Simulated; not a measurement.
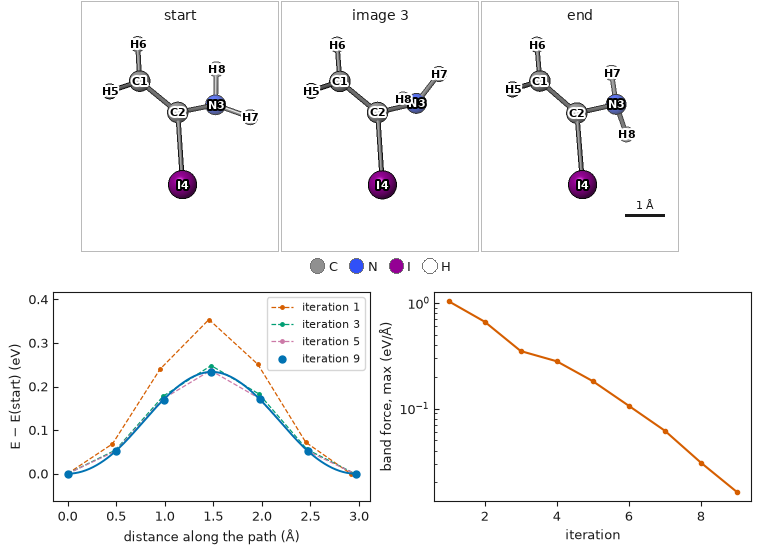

A search for the minimum-energy path of C2H4IN by the nudged elastic band. Images are numbered from 0 (start) to 6 (end). The plot follows the band through its iterations. The picture is a ball-and-stick view, seen from a free direction.

The calculation used an electronic-structure code, RHF/def2-SVP. Set-up: 5 movable images; climbing image; force threshold 0.03 eV/Å; iteration limit 60; starting path by image-dependent pair potential.

**Did the band converge, and can the barrier be trusted?**

The result is final at these settings. The band converged in 9 iterations. The largest component of the band force went from 1 to 0.016 eV/Å. The climbing image converged on the top of the path. Its vibrational analysis gives one imaginary mode (346i cm⁻¹), as a transition state must have. The first iteration put the highest image at 0.354 eV. The barrier is about 0.234 eV in both directions, with image 3 at the top; the ends have the same energy.

Timing: of two timed runs behind this, the shorter took 89 s of wall time and the longer 1.7 min, on one thread of Arm Neoverse V2. The hosts were shared, so the times are rough. The program was a development build.
